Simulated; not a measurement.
## C$_{4}$H (charge −1): single-point calculation

C$_{4}$H (slab, 10 atoms in the cell, total charge −1), set up with DFT, PBE, dispersion d3bj, plane waves, PAW, PAW set soft_1.

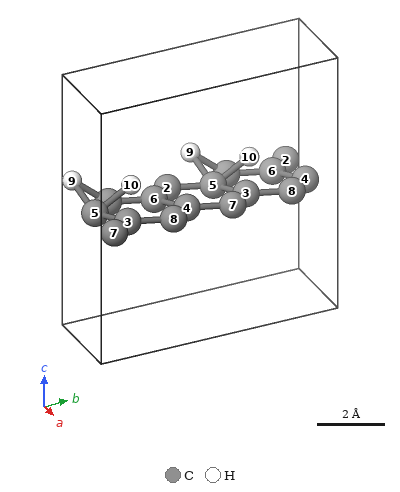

**Figure 1.** The structure as given in the input (ball-and-stick view of the 1 × 2 repeat of the cell, with the vacuum cut short, seen slightly off an axis; atoms are numbered from 1 in the order of the input). Near neighbours in the crystal (not all of them lie inside the picture): C has 3 C at 1.42 Å and 2 H at 1.40 Å; C has 3 C at 1.42 Å; H has 2 C at 1.40 Å.

## What the run reported

```csv
quantity,value
outcome,refused by the program
hardware,"1 thread of Arm Neoverse V2, 24 GiB of memory available, shared host"
```

## What went wrong

Settings chosen away from the usual ones: scf.occupations.width removed; scf.occupations.method set to tetrahedron (from gaussian); total_charge set to -1; basis.ecutwfc removed. The program refused the input: “efield: with total_charge ≠ 0 without external_charges — the saw-weighted dipole of a charged cell depends on the ramp position (the isolated-slab reference a dipole correction restores does not exist for a charged slab), so the field energy is ill-defined under the jellium convention …”

## Input file
```yaml
crystal:
  lattice:
    - [4.9314011428, 1.0e-10, 0.0]
    - [-2.4657005715, 4.2707186659, 0.0]
    - [0.0, 0.0, 18.0]
  atoms:
    - { symbol: C, position: [0.1666666667, 0.3333333333, 0.2222222222] }
    - { symbol: C, position: [0.1666666667, 0.8333333333, 0.2222222222] }
    - { symbol: C, position: [0.6666666667, 0.3333333333, 0.2222222222] }
    - { symbol: C, position: [0.6666666667, 0.8333333333, 0.2222222222] }
    - { symbol: C, position: [0.3333333333, 0.1666666667, 0.2222222222] }
    - { symbol: C, position: [0.3333333333, 0.6666666667, 0.2222222222] }
    - { symbol: C, position: [0.8333333333, 0.1666666667, 0.2222222222] }
    - { symbol: C, position: [0.8333333333, 0.6666666667, 0.2222222222] }
    - { symbol: H, position: [0.0625269287, 0.0625289233, 0.265] }
    - { symbol: H, position: [0.4374730713, 0.4374710767, 0.265] }
kpoints:
  mp_grid: { grid: [6, 6, 1] }
hamiltonian:
  xc: pbe
  pseudopotentials: { kind: paw, paw: { folder: soft_1 } }
  dispersion: d3bj
scf:
  occupations: { method: tetrahedron }
output:
  forces: true
  eigenvalues: true
efield:
  axis: 3
  dipole_correction: true
  ramp_width: 0.04
total_charge: -1
```

Launched with:
```bash
dft run input.yaml --threads 1 --pin off --max-ram 3072MiB --backend cpu --events-out ev --progress --plain --runs-dir out
```

## What the program printed
```
Error: efield: with total_charge ≠ 0 without external_charges — the saw-weighted dipole of a charged cell depends on the ramp position (the isolated-slab reference a dipole correction restores does not exist for a charged slab), so the field energy is ill-defined under the jellium convention; neutralise the cell or drop the efield: block, which crystal.periodic lets a charged slab do
```

The run behind this (10 atoms in its input) lasted 0.03 s of wall time on one thread of Arm Neoverse V2. The machine was shared with other jobs. The program was a development build.
